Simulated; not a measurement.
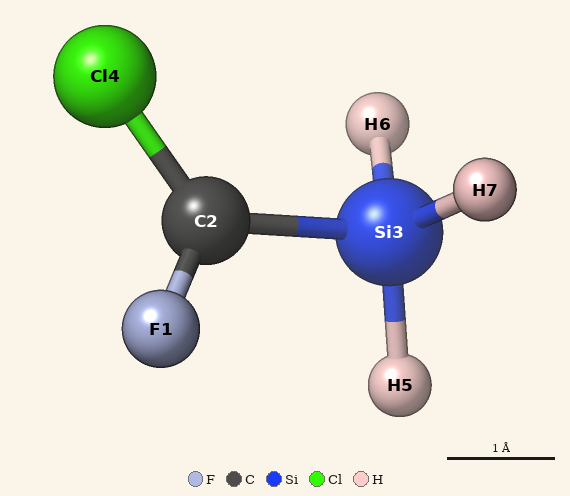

Orthographic view. Atoms fade into the background with distance from the viewer. Charge +1, singlet. The computed structure is the end point of a PBE-D4/def2-SVP optimisation. No frequency run is at hand to confirm it as a minimum.

Write a Z-matrix (Å, degrees) in the order of the atom numbers, with these reference atoms: 2 to 1; 3 to 2, 1; 4 to 2, 1, 3; 5 to 3, 2, 1; 6 to 3, 5, 2; 7 to 3, 6, 5.

```
F  
C    1   1.280
Si   2   1.965   1   119.4
Cl   2   1.656   1   115.6   3  -177.1
H    3   1.492   2   103.7   1    31.0
H    3   1.491   5   118.1   2  -114.8
H    3   1.503   6   114.5   5   139.3
```

The run behind this (7 atoms in its input) needed 20 s of wall time on 2 threads of Arm Neoverse V1. The host was shared with other jobs. The program was a development build.
